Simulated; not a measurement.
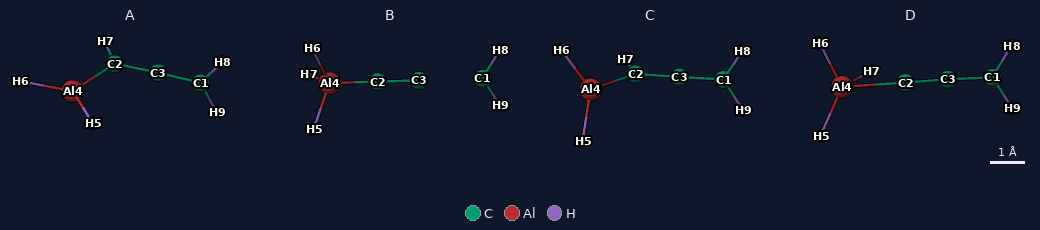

4 geometries from one relaxation of C$_{3}$H$_{5}$Al, in shuffled order. Style: ball-and-stick. Shown at a tilt.



Method: RKS PBE-D4/def2-SVP. Set-up: force threshold 0.03 eV/Å; at most 250 steps.

Put them in the order of the run, from the start to the converged end.

B, D, C, A. They are steps 0, 12, 25, 42, at +10.823 eV, +1.716 eV, +0.149 eV relative to the last. The energy falls by 10.823 eV in 36 accepted moves (42 points after the start). Largest force component: 18 eV/Å at the start, 0.016 eV/Å at the end. The line search rejected the trial steps at points 4, 15, 22, 35, 37, 39 of the run, counted from 0. The forces were under the threshold at step 33 (counted from 0), but the run went on from there. The atom that moves furthest after the best rigid fit is H7 (1.94 Å). By element the largest moves are H 1.94 Å, C 0.83 Å, Al 0.60 Å. Near-neighbour distances that change, for instance: C2–H7 2.439 → 1.108 Å, Al4–H7 1.520 → 2.724 Å, C1–C3 1.894 → 1.319 Å, C2–Al4 1.447 → 1.951 Å. New bonds form, among them: C1–C3 (1.89 → 1.32 Å), C2–H7 (2.44 → 1.11 Å). Bonds break, among them: Al4–H7 (1.52 → 2.72 Å). Among the angles between lasting bonds that change: C3–C2–Al4 179.9° → 117.8°, H5–Al4–H6 108.3° → 122.0°, C2–Al4–H6 111.1° → 119.7°. The run took 51 s on 2 threads of Arm Neoverse V2, with other jobs on the host.
